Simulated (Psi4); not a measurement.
# HF/def2-SVPD run of SiH2SF2 (SMILES F[SiH](F)S)

What is the vertical electron affinity of SiH2SF2 at HF/def2-SVPD? 

Program for the calculation: Psi4 1.11.

**1. The system as given**

SiH2SF2: 6 atoms, total charge 0, spin state singlet. As SMILES, `F[SiH](F)S`. Geometry: relaxed at PBE0-D4/def2-TZVP. This is one conformer, not always the lowest.

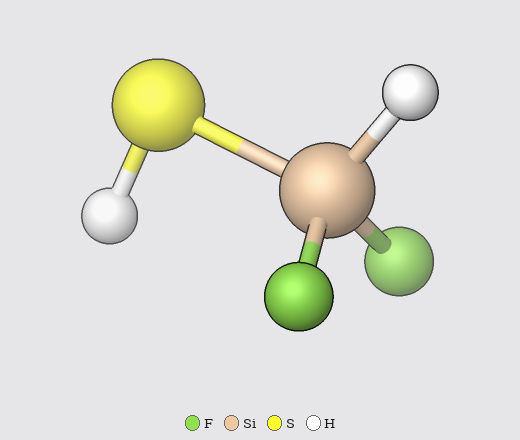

The structure, seen from a chosen angle (fluorine green, silicon light orange, sulfur yellow, hydrogen white).

**2. Energy and forces at HF/def2-SVPD**

Input file f2h2ssi.xyz:

```xyz
6
F2H2SSi
F     -0.390100    -1.503700     0.703600
Si     0.413300    -0.308900     0.041100
F      0.491500    -0.663200    -1.501700
S     -0.555100     1.532600     0.355800
H      1.769100    -0.249400     0.605800
H     -1.686500     1.128700    -0.250700
```

Input file run.py:

```python
import psi4

psi4.set_memory('1600 MB')
psi4.set_num_threads(1)
psi4.set_output_file('psi4.out', False)

with open('f2h2ssi.xyz') as f:
    atoms = ''.join(f.readlines()[2:])
geom = psi4.geometry('0 1\n' + atoms + 'symmetry c1\nno_reorient\nno_com')

options = {'basis': 'def2-SVPD', 'puream': True, 'e_convergence': 1e-09, 'd_convergence': 1e-08, 'scf_type': 'pk'}
psi4.set_options(options)

e_tot, wfn = psi4.gradient('hf', return_wfn=True)
print('gradient / Eh bohr^-1')
print(e_tot.np.round(6))
print(f'energy = {wfn.energy():.10f} Eh')
```

The run is started by

```
$ python run.py
```

psi4.out:

```text
[...]
  Running in c1 symmetry.
[...]
  Nuclear repulsion =  231.421512621891139
[...]
  Multiplicity = 1
[...]
  Nalpha       = 25
  Nbeta        = 25
[...]
    Number of basis functions: 113
[...]
   @RHF iter   1:  -886.21923089742938   -5.62684e-01   3.87729e-03 ADIIS/DIIS
[...]
   @RHF iter  11:  -886.30372177585662   -1.21645e-11   3.84534e-09 DIIS
[...]
    Orbital Energies [Eh]
    ---------------------
    Doubly Occupied:
       1A    -91.951460     2A    -68.887563     3A    -26.312572
       4A    -26.312552     5A     -8.985575     6A     -6.673292
       7A     -6.672539     8A     -6.670476     9A     -6.241673
      10A     -4.354452    11A     -4.353659    12A     -4.352276
      13A     -1.604286    14A     -1.582062    15A     -1.003283
      16A     -0.807993    17A     -0.737488    18A     -0.720277
      19A     -0.708573    20A     -0.680774    21A     -0.662469
      22A     -0.617397    23A     -0.541739    24A     -0.484077
      25A     -0.413301
[...]
  @RHF Final Energy:  -886.30372177585662
   => Energetics <=
    Nuclear Repulsion Energy =            231.4215126218911394
    One-Electron Energy =               -1690.7868538391403490
    Two-Electron Energy =                 573.0616194413925086
    Total Energy =                       -886.3037217758566157
[...]
 Multipole Moments:
 ------------------------------------------------------------------------------------
     Multipole            Electronic (a.u.)      Nuclear  (a.u.)        Total (a.u.)
 ------------------------------------------------------------------------------------
 L = 1.  Multiply by 2.5417464519 to convert [e a0] to [Debye]
 Dipole X            :          4.0088015           -3.9688028            0.0399987
 Dipole Y            :         -2.6610769            2.9748069            0.3137300
 Dipole Z            :          1.1929586           -1.0574907            0.1354679
 Magnitude           :                                                    0.3440610
[...]
  -Total Gradient:
     Atom            X                  Y                   Z
    ------   -----------------  -----------------  -----------------
       1        0.006766868530     0.009102648263    -0.004048765462
       2       -0.016047720224    -0.008294860304    -0.009584582900
       3        0.000503185551     0.003132351088     0.011624702774
       4        0.007293587315    -0.001169843052     0.002472072645
       5        0.003121098627     0.000902390948     0.001591970535
       6       -0.001637019806    -0.003672686952    -0.002055397590
[...]
```

The script printed:

```text
gradient / Eh bohr^-1
[[ 0.006767  0.009103 -0.004049]
 [-0.016048 -0.008295 -0.009585]
 [ 0.000503  0.003132  0.011625]
 [ 0.007294 -0.00117   0.002472]
 [ 0.003121  0.000902  0.001592]
 [-0.001637 -0.003673 -0.002055]]
energy = -886.3037217759 Eh
```

It took 6.6 s on 1 thread of Intel Xeon 6975P-C (Granite Rapids), shared host; peak memory 0.49 GiB.

**3. The doublet anion**

Input file calc.dat:

```
memory 1.6 GB

molecule system {
  -1 2
  F     -0.390100    -1.503700     0.703600
  Si     0.413300    -0.308900     0.041100
  F      0.491500    -0.663200    -1.501700
  S     -0.555100     1.532600     0.355800
  H      1.769100    -0.249400     0.605800
  H     -1.686500     1.128700    -0.250700
  units angstrom
  symmetry c1
}

set basis def2-SVPD
set reference uhf
set puream true
set e_convergence 1e-09
set d_convergence 1e-08
set scf_type pk
set maxiter 200

gradient("hf")
```

The run is started by

```
$ psi4 calc.dat calc.out -n 1
```

calc.out:

```text
[...]
  Running in c1 symmetry.
[...]
  Nuclear repulsion =  231.421512621891139
[...]
  Multiplicity = 2
[...]
  Nalpha       = 26
  Nbeta        = 25
[...]
    Number of basis functions: 113
[...]
   @UHF iter   1:  -886.10770559857031   -4.51159e-01   4.00100e-03 DIIS/ADIIS
[...]
   @UHF iter  33:  -886.23387382866417   -4.88853e-11   9.41132e-09 DIIS
[...]
   @S^2 Observed:                7.514353894E-01
[...]
    Orbital Energies [Eh]
    ---------------------
    Alpha Occupied:
       1A    -91.770608     2A    -68.737410     3A    -26.173468
       4A    -26.173448     5A     -8.806936     6A     -6.493399
       7A     -6.492382     8A     -6.490257     9A     -6.091947
      10A     -4.204680    11A     -4.203653    12A     -4.202453
      13A     -1.466336    14A     -1.444396    15A     -0.832225
      16A     -0.668405    17A     -0.600379    18A     -0.581998
      19A     -0.570015    20A     -0.543576    21A     -0.525053
      22A     -0.463961    23A     -0.378998    24A     -0.316846
      25A     -0.239377    26A      0.063179
    Alpha Virtual:
[...]
  @UHF Final Energy:  -886.23387382866417
   => Energetics <=
    Nuclear Repulsion Energy =            231.4215126218911394
    One-Electron Energy =               -1698.4640880119281974
    Two-Electron Energy =                 580.8087015613727999
    Total Energy =                       -886.2338738286641728
  UHF NO Occupations:
  HONO-2 :   24  A 1.9998360
  HONO-1 :   25  A 1.9996506
[...]
 Multipole Moments:
 ------------------------------------------------------------------------------------
     Multipole            Electronic (a.u.)      Nuclear  (a.u.)        Total (a.u.)
 ------------------------------------------------------------------------------------
 L = 1.  Multiply by 2.5417464519 to convert [e a0] to [Debye]
 Dipole X            :          3.1530908           -0.0223380            3.1307528
 Dipole Y            :         -5.7425966            2.9021525           -2.8404440
 Dipole Z            :         -0.9275725            1.0969021            0.1693296
 Magnitude           :                                                    4.2306510
[...]
  -Total Gradient:
     Atom            X                  Y                   Z
    ------   -----------------  -----------------  -----------------
       1        0.003925040373     0.020585493722    -0.007157719756
       2       -0.000000180980    -0.034889060588    -0.013303482455
       3       -0.006228711333     0.010906939152     0.018244313959
       4       -0.006402713250     0.001116151130    -0.002133922661
       5       -0.002240361553     0.006622682731     0.001628572235
       6        0.010946926742    -0.004342206136     0.002722238677
[...]
```

Wall time 9.3 s (1 thread of Intel Xeon 6975P-C (Granite Rapids), shared host); peak memory 0.5 GiB.

**4. Summary of results**

Level: HF/def2-SVPD.

| quantity | value |
| --- | --- |
| singlet SiH2SF2: total energy | -886.30372 Eh |
| singlet SiH2SF2: dipole moment | 0.87 D |
| singlet SiH2SF2: HOMO energy | -11.25 eV |
| singlet SiH2SF2: LUMO energy | 2.06 eV |
| singlet SiH2SF2: HOMO–LUMO gap | 13.30 eV |
| singlet SiH2SF2: largest force on an atom | 1.052 eV/Å |
| doublet anion: total energy | -886.23387 Eh |
| doublet anion: HOMO energy (highest over α and β) | 1.72 eV |
| doublet anion: LUMO energy (lowest over α and β) | 5.56 eV |
| doublet anion: ⟨S²⟩ | 0.751 |
| doublet anion: largest force on an atom | 1.920 eV/Å |
| vertical electron affinity (to the doublet anion) | -1.901 eV |

In words: The anion lies 1.90 eV (44 kcal/mol) above the neutral: the electron isn't bound at this level, and such a value depends on the basis. Hartree–Fock misses the correlation that binds many anions. The largest force (singlet SiH2SF2) is 1.05 eV/Å: the shape isn't a stationary point for this species at this level. The HOMO (doublet anion) lies at positive energy, 1.72 eV: the electron is unbound at this level or held by a compact basis; values depend on the basis.
